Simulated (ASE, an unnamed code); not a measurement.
# How settings change the result for rock-salt NiO, an end member of the MnO–NiO series (512 atoms), part 3 of 3

Aim: see how far forces, energy and pressure of rock-salt NiO, an end member of the MnO–NiO series (512 atoms) move when the settings change, and what each change costs. A setting counts as converged where the r.m.s. difference of forces stays under 1 % of the r.m.s. force.

unnamed code; Kohn-Sham DFT, PBE, PAW (set soft_2), plane waves.

The cell: 256 Ni and 256 O. Without a Hubbard term or exact exchange, open shells on Ni are likely too delocalised. The Brillouin zone is sampled at Γ only, in a cell whose shortest periodic width is 17 Å.

So far. Step 6 (Functional LDA): Forces differ from the reference by 95 meV/Å r.m.s., 47 % of their size; the pressure by -21 GPa. The magnetic state differs (moment 3.7 against -16.0 μB), so this needn't be the setting's effect alone. Step 7 (Cutoff 200 eV): Forces differ from the reference by 309 meV/Å r.m.s., 152 % of their size; the energy by +10014 meV/atom and the pressure by -35 GPa. The magnetic state differs (moment 4.2 against -16.0 μB), so this needn't be the setting's effect alone.

## Step 9: The reference in detail

With the settings judged, the reference run is read for its physics.

Length of the force by element:

```csv
element,coordination,atoms,mean length of the force (eV/Å),spread,least,most
Ni,all,256,0.376,0.145,0.05,0.778
O,all,256,0.267,0.119,0.0432,0.659
```

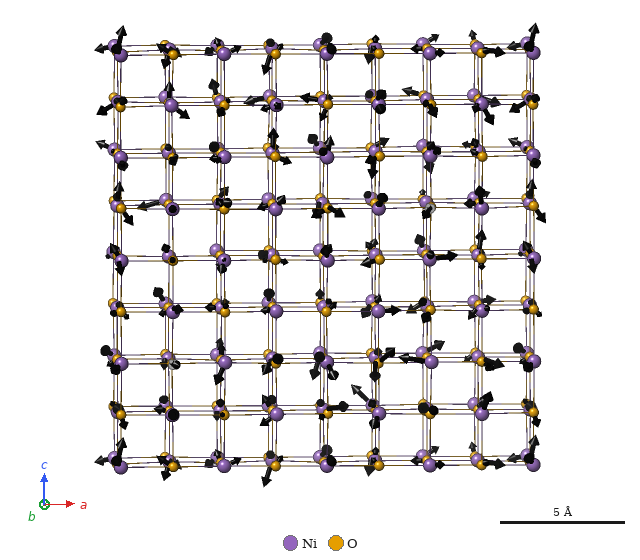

Forces as arrows; the longest in the cell is 0.778 eV/Å. Drawn is a slice 4 Å thick, seen along the normal of the ac plane.

Intrinsic-atomic-orbital charges by element:

```csv
element,coordination,atoms,mean charge (e),spread,least,most
Ni,all,256,1.02,0.0149,0.982,1.06
O,all,256,-1.02,0.0185,-1.07,-0.986
```

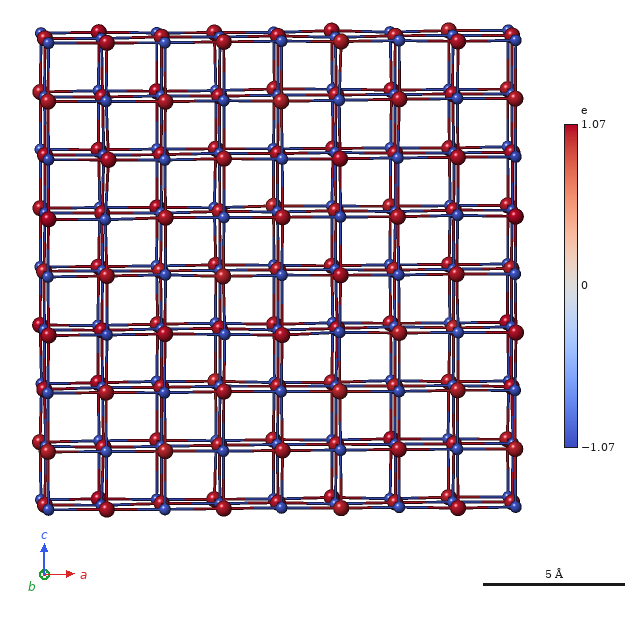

Atoms coloured by intrinsic-atomic-orbital charge. Drawn is a slice 4 Å thick, seen along the normal of the ac plane.

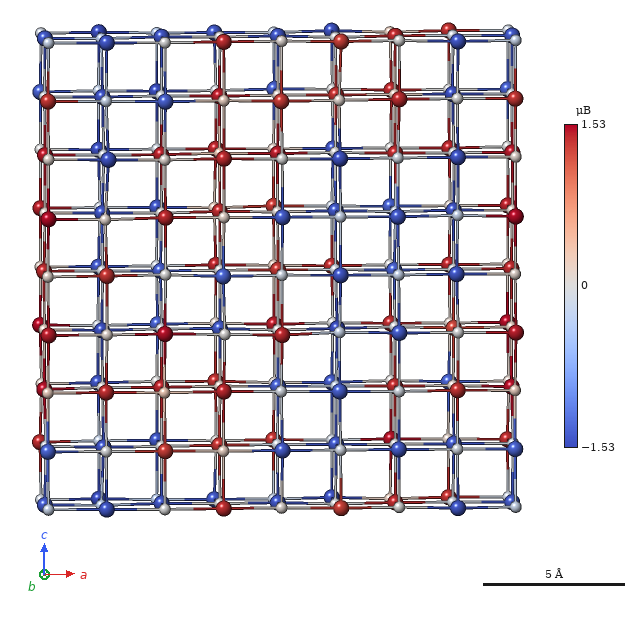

Atoms coloured by their magnetic moment. Drawn is a slice 4 Å thick, seen along the normal of the ac plane.

Magnetic moments by element:

```csv
element,coordination,atoms,mean moment (μB),spread,least,most
Ni,all,256,-0.0492,1.42,-1.53,1.50
O,all,256,-0.0107,0.119,-0.299,0.283
```

States in the cell by windows of 1 eV, zero at the Fermi level; some projections on atomic orbitals stand beside the total:

```csv
from (eV),to (eV),total up,total down,Ni d,O p
-18,-9,0.0,0.0,0.0,0.0
-9,-8,3.6,3.7,1.1,4.6
-8,-7,90.7,95.0,29.2,124.3
-7,-6,151.2,149.1,47.1,218.1
-6,-5,272.7,281.2,192.3,345.4
-5,-4,210.2,202.1,119.7,283.6
-4,-3,45.1,42.8,35.0,51.6
-3,-2,210.3,224.7,388.1,39.0
-2,-1,472.7,479.3,819.0,114.5
-1,0,327.5,322.4,519.2,119.1
0,1,109.8,104.4,170.1,33.9
1,2,148.5,140.6,202.7,74.6
2,3,6.7,4.2,6.7,3.6
3,4,15.6,16.1,0.7,6.6
4,5,10.1,9.5,0.1,4.0
```

Between -26 and -18 eV lie 512 more states.

The stored curve holds about 4096 of the 6144 electrons; the rest, give or take the few that broadening carries across the Fermi level, lie in deeper levels below its range.

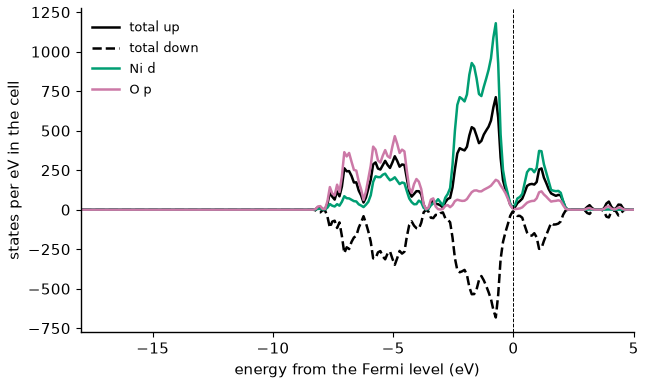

Total and projected density of states, with the broadening of the input. Down spins are drawn downwards.

Not all projections were asked for or kept, so they needn't add up to the total.

The levels nearest the highest filled one (over half full), pooled over k-points and spins:

```csv
level less the highest filled one (eV),occupation
-0.114,1
-0.0924,0.999
-0.0595,0.996
-0.0534,0.995
-0.0047,0.964
0,0.957
0.148,0.056
0.172,0.022
0.210,0.005
0.238,0.002
0.246,0.001
0.250,0.001
```

Mean intrinsic-atomic-orbital charges: Ni +1.02, O -1.02 e. The cell holds a total moment of -16.0 μB, from site moments of up to 1.5 μB that point both ways; no search proves this magnetic order the lowest. Within 0.4 eV of the Fermi level the largest share is Ni d (69 % of the projected weight).

## Step 10: Distances and neighbours

These statistics describe the geometry on which the runs were made.

Density 6.81 g/cm³, 9.110 Å³ an atom.

Pair distribution functions g(r), in bins of 0.2 Å:

```csv
r (Å),total,Ni-Ni,Ni-O,O-O
2.00,3.31,0.00,6.60,0.00
2.20,1.68,0.00,3.35,0.00
2.40,0.00,0.00,0.00,0.00
2.60,0.00,0.00,0.00,0.00
2.80,0.12,0.23,0.00,0.27
3.00,4.86,9.73,0.00,9.68
3.20,0.00,0.00,0.00,0.00
3.40,0.00,0.00,0.00,0.00
3.60,2.21,0.00,4.42,0.00
3.80,0.00,0.00,0.01,0.00
4.00,0.00,0.00,0.00,0.01
4.20,1.24,2.49,0.00,2.48
4.40,0.00,0.00,0.00,0.00
4.60,3.44,0.00,6.90,0.00
4.80,0.55,0.00,1.09,0.00
5.00,0.95,1.89,0.00,1.93
5.20,2.37,4.76,0.00,4.72
5.40,0.00,0.00,0.00,0.00
5.60,0.00,0.00,0.00,0.00
5.80,0.51,1.02,0.00,1.00
6.00,0.74,1.47,0.00,1.49
6.20,2.50,0.00,4.99,0.00
6.40,0.28,0.00,0.55,0.00
6.60,2.00,3.99,0.00,3.99
6.80,0.30,0.00,0.61,0.00
7.00,1.51,0.00,3.02,0.00
7.20,0.55,1.10,0.00,1.10
7.40,0.22,0.01,0.42,0.01
```

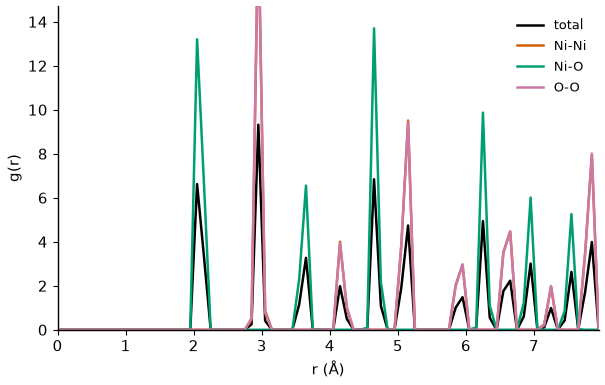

Pair distribution functions, with peaks cut at 14.

Bonds by pair of elements; cutoffs follow the first minimum of g(r), held within bounds set by covalent radii, and pairs that aren't listed don't count as bonded:

```csv
pair A-B,cutoff (Å),bonds,mean length (Å),spread (Å),shortest (Å),B about A,A about B
Ni-O,2.52,1536,2.09,0.027,2.00,6,6
```

How many atoms have how many bonded neighbours:

```csv
element,mean,6
Ni,6,256
O,6,256
```

By these cutoffs all Ni atoms have 6 and all O atoms have 6 bonded neighbours.

The surroundings of O132, picked at random, nearest first, numbered as they follow in the input and with coordinates relative to it.

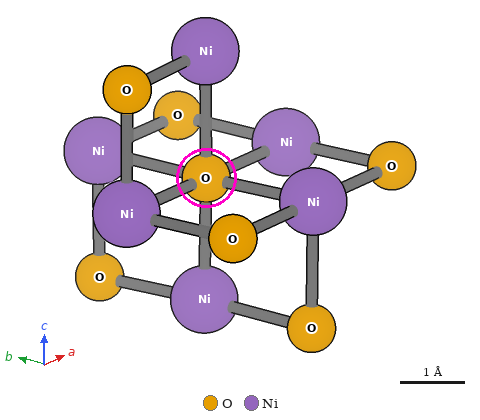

The atoms of the table, within 3.0 Å (arrows a, b, c point along x, y, z); some may hide others; the central atom is ringed.

```csv
atom,x,y,z,distance (Å),bonds,intrinsic-atomic-orbital charge (e),moment (μB),Fx,Fy,Fz (eV/Å)
O132,0.00,0.00,0.00,0.00,6,-1.01,-0.08,-0.19,0.06,0.29
Ni135,-0.01,0.03,-2.03,2.03,6,1.02,-1.36,-0.16,-0.07,-0.48
Ni259,2.05,-0.05,0.03,2.05,6,1.03,-1.46,0.55,0.55,0.03
Ni133,0.02,-2.08,0.03,2.08,6,1.00,-1.39,-0.27,0.04,-0.19
Ni143,0.00,0.02,2.11,2.11,6,1.00,1.42,-0.18,-0.24,-0.26
Ni165,-0.01,2.12,0.02,2.12,6,1.03,1.47,0.07,-0.25,0.18
Ni131,-2.12,-0.01,0.01,2.12,6,1.03,-1.43,0.02,0.20,0.16
O162,-0.02,2.07,-2.07,2.93,6,-1.03,0.18,0.07,0.24,0.04
O144,-2.09,0.00,2.06,2.93,6,-1.01,0.11,0.02,0.02,0.28
O130,-0.02,-2.08,-2.07,2.94,6,-1.01,-0.08,0.10,0.02,0.15
O294,2.08,2.09,0.02,2.95,6,-1.04,0.00,-0.01,-0.20,0.07
O134,-2.10,-2.08,0.01,2.95,6,-1.04,-0.21,-0.03,-0.08,0.01
O262,2.09,-2.09,0.05,2.96,6,-1.01,-0.11,-0.12,0.09,-0.08
```

The column of bonds counts only the pairs Ni-O within 2.52 Å; other neighbours, such as metal atoms beside each other in a compound, aren't counted, and periodic images can show an atom twice.

## Step 11: What came out

- free energy per atom: -3202.9020 eV/atom
- density: 6.808 g/cm³
- pressure: 4.556 GPa
- r.m.s. force component: 0.2031 eV/Å
- wall time of the 6 DFT runs: 24 min

Changes of model move the forces as follows: dispersion D3(BJ)+ATM (1.5 %). No finished run tests a higher cutoff or a denser k-mesh on its own, so convergence there is open, and in a cell without a clear gap sampling can be the largest error. Cutoff 200 eV (152 %) changed the magnetic state too, but an energy error of 10014 meV/atom shows a basis that is too small in any case. Cutoff 500 eV (5.3 %), functional RPBE (7.2 %) and functional LDA (47 %) can't be judged, since the magnetic state or the way of reaching it differed too.

4 levels are partly filled, by over 2 % (at Γ alone): at this level the cell shows no clear gap. The cell holds a total moment of -16.0 μB, from site moments of up to 1.5 μB that point both ways; no search proves this magnetic order the lowest. By these cutoffs all Ni atoms have 6 and all O atoms have 6 bonded neighbours.

**Limits.** The geometry was built by rule, was displaced at random and isn't relaxed at this level: its force components are 0.20 eV/Å r.m.s. The run was spin polarised, started with 122 moments up and 134 down in a pattern of our own, ending at -16.0 μB in the cell; that starting order needn't be the real material's, and it bears on forces, charges and levels. The pressure of 4.6 GPa shows the cell to be compressed for this functional.

Wall times in the study that this comes from, which may hold more runs than are used here (unnamed code, NiO, 512 atoms, k-mesh 1×1×1), all on 1 × NVIDIA GB200 with 32 threads of Arm Neoverse V2, shared host:

| run | level | cutoff | wall time |
| --- | --- | --- | --- |
| SCF and DOS | PBE, spin-polarised | 420 eV | 55 s |
| SCF and DOS | PBE+D3(BJ), spin-polarised | 420 eV | 56 s |
| SCF and DOS | RPBE, spin-polarised | 420 eV | 57 s |
| SCF and DOS | PBE, spin-polarised | 500 eV | 60 s |
| SCF and DOS | LDA, spin-polarised | 420 eV | 12 min |
| SCF and DOS (altered settings) | PBE, spin-polarised | 200 eV | 8.3 min |

[Logs are printed without paths, hosts, clocks, repeated set-up lines and the standing remarks that a program may print on its own settings, such as how far it seeks lower states.]

[Hosts, paths, dates, database ids (printed as entryN), source tags and the programs' standing remarks are cut or masked in the printed files.]
